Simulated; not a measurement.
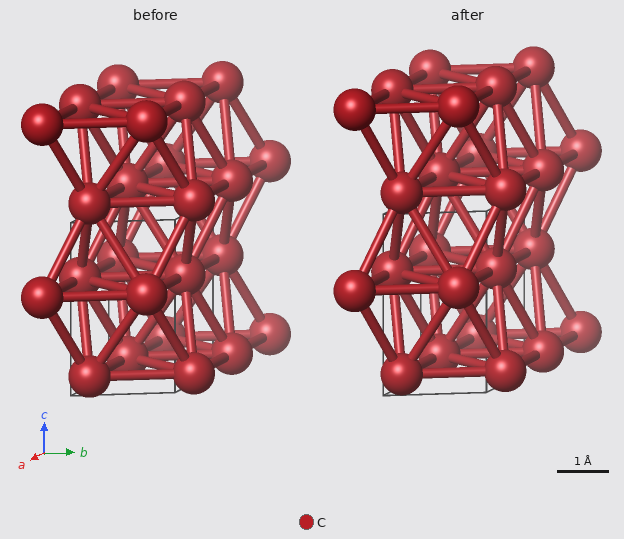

The structure of crystalline C (built on the hcp_194 type) (coarse preliminary run) before (left) and after (right) a relaxation, at one scale.

The picture is a ball-and-stick view of the cell of the calculation, repeated 3 × 2 × 2 with one cell outlined, seen slightly off an axis.

Case: hcp type (P6_3/mmc, No. 194).

Computed with DFT PBEsol, scalar-relativistic, plane waves, PAW.

Input file:
```yaml
crystal:
  lattice:
    - [2.0780893045, 0.0, 0.0]
    - [-1.0390446522, 1.799678129, 0.0]
    - [0.0, 0.0, 3.4774387267]
  atoms:
    - { symbol: C, position: [0.3333333333, 0.6666666667, 0.25] }
    - { symbol: C, position: [0.6666666667, 0.3333333333, 0.75] }
basis:
  ecutwfc: 420
kpoints:
  mp_grid: { grid: [9, 9, 6] }
hamiltonian:
  xc: pbesol
scf:
  occupations: { method: gaussian, width: 0.1 }
  lower_state_search: "off"
output:
  forces: true
  stress: true
  eigenvalues: true
relax:
  adjacent_minimum: "off"
  f_tol: 0.04
  max_steps: 70
  cell: { stress_tol: 0.4 }
```

**Summarise the run.**

No atom moves by more than 0.005 Å relative to the cell. Cell: a = b 2.078 → 2.063 Å (−0.7 %), c 3.477 → 3.645 Å (+4.8 %). Volume +3.3 %. Some distances before and after: C1–C2 2.112 → 2.177 Å, C1–C1 2.078 → 2.063 Å. The space group stays P6_3/mmc (No. 194). The energy falls by 8.4 meV per atom in 7 accepted moves (9 points after the start). All forces vanish by symmetry, so only the cell relaxes. Pressure: 0.79 GPa at the start and −0.03 GPa at the end. The SCF was repeated twice at an unchanged geometry on a basis and grid sized afresh for the cell, which shifted the energy by 1.3 meV per atom at most. The run took roughly 4 core-seconds on a shared host.
